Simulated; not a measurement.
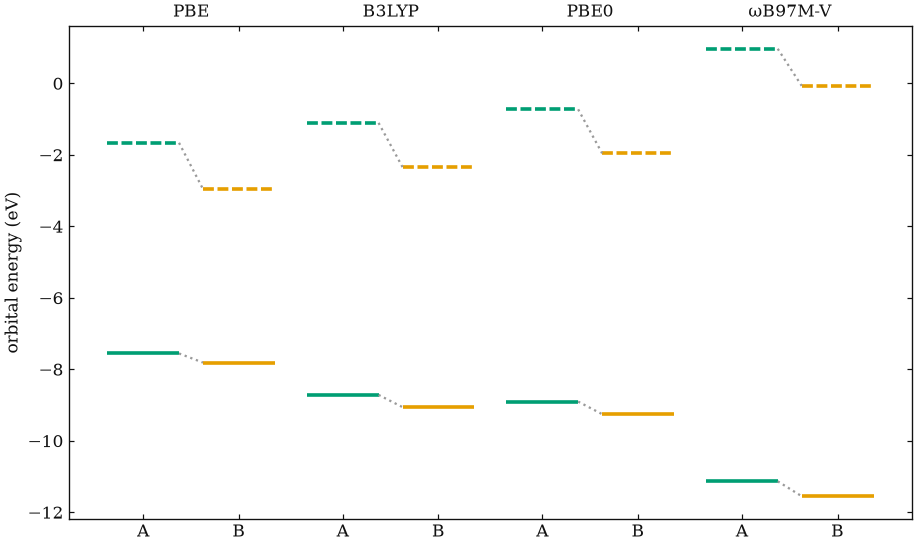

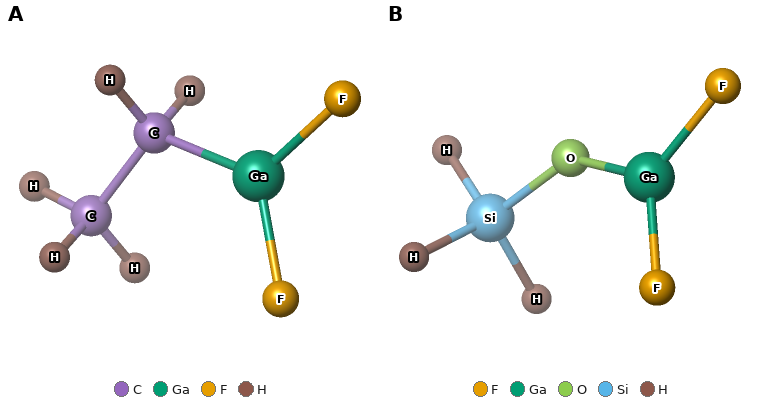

One change: A, C₂H₅F₂Ga (SMILES C[CH2][Ga]([F])[F]), becomes B, GaSiH₃OF₂ (SMILES [F][Ga]([F])[O][SiH3]). C₂H₅ on Ga is replaced by SiH₃O (bound through O). HOMO (solid) and LUMO (dashed) computed in def2-TZVPP at PBE0-D4/def2-TZVP geometries, both minima by their frequencies, gas phase. Empty levels above zero depend strongly on the basis.

Question: What does the change do to HOMO and LUMO?

Answer: PBE: the HOMO falls by 0.26 eV, the LUMO falls by 1.29 eV, and the separation goes from 5.89 to 4.86 eV. B3LYP: the HOMO falls by 0.34 eV, the LUMO falls by 1.24 eV, and the separation goes from 7.61 to 6.72 eV. PBE0: the HOMO falls by 0.35 eV, the LUMO falls by 1.23 eV, and the separation goes from 8.18 to 7.30 eV. ωB97M-V: the HOMO falls by 0.42 eV, the LUMO falls by 1.04 eV, and the separation goes from 12.10 to 11.48 eV.

Question: Do the functionals agree on the effect?

Answer: They agree on the direction for both levels; the HOMO shift lies between −0.42 and −0.26 eV and the LUMO shift between −1.29 and −1.04 eV, while the separations themselves differ by up to 6.6 eV between functionals.

Note: one conformer of each flexible molecule.
